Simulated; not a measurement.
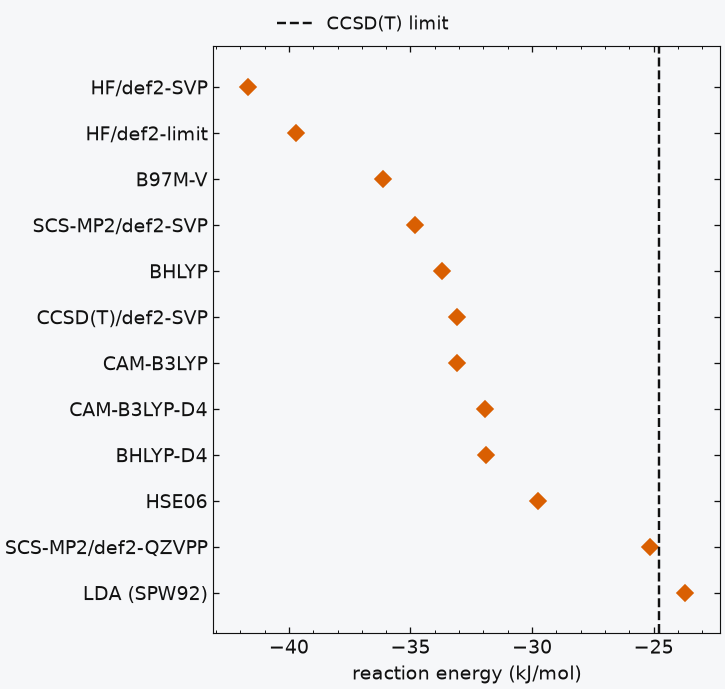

Electronic reaction energy of InH₃O₃ ([OH][In]([OH])[OH]) + HF (F) → InH₂O₂F ([OH][In]([OH])[F]) + H₂O (O) (SMILES in brackets) at several levels (functionals in def2-TZVPP unless a basis is named), isolated molecules at PBE0-D4 triple-zeta geometries, minima by their frequencies, no zero-point or thermal terms. The line is frozen-core CCSD(T) at the basis limit (MP2 extrapolated from triple and quadruple zeta, plus CCSD(T) less MP2 in a smaller set). No dispersion term is added to BHLYP, CAM-B3LYP and HSE06. The distance of HF/def2-SVP, SCS-MP2/def2-SVP, CCSD(T)/def2-SVP and SCS-MP2/def2-QZVPP to the limit includes basis error. Core potentials past Kr.

> Which level comes closest to the line (CCSD(T) limit), and which misses most?

Closest SCS-MP2/def2-QZVPP (−25.2 kJ/mol), against −24.8 kJ/mol; farthest HF/def2-SVP (−41.7 kJ/mol).

> Give the values.

| level | kJ/mol | less CCSD(T) limit |
| --- | --- | --- |
| HF/def2-SVP | −41.7 | −16.9 |
| HF/def2-limit | −39.7 | −14.9 |
| B97M-V | −36.1 | −11.3 |
| SCS-MP2/def2-SVP | −34.8 | −10.0 |
| BHLYP | −33.7 | −8.9 |
| CCSD(T)/def2-SVP | −33.1 | −8.3 |
| CAM-B3LYP | −33.1 | −8.3 |
| CAM-B3LYP-D4 | −31.9 | −7.1 |
| BHLYP-D4 | −31.9 | −7.1 |
| HSE06 | −29.8 | −5.0 |
| SCS-MP2/def2-QZVPP | −25.2 | −0.4 |
| LDA (SPW92) | −23.7 | 1.1 |
| CCSD(T) limit | −24.8 | 0.0 |

Caveats: outer-core shells are correlated without core-valence functions, which makes the correlated values less sure; spin-orbit coupling is left out, and with In it can shift these values.
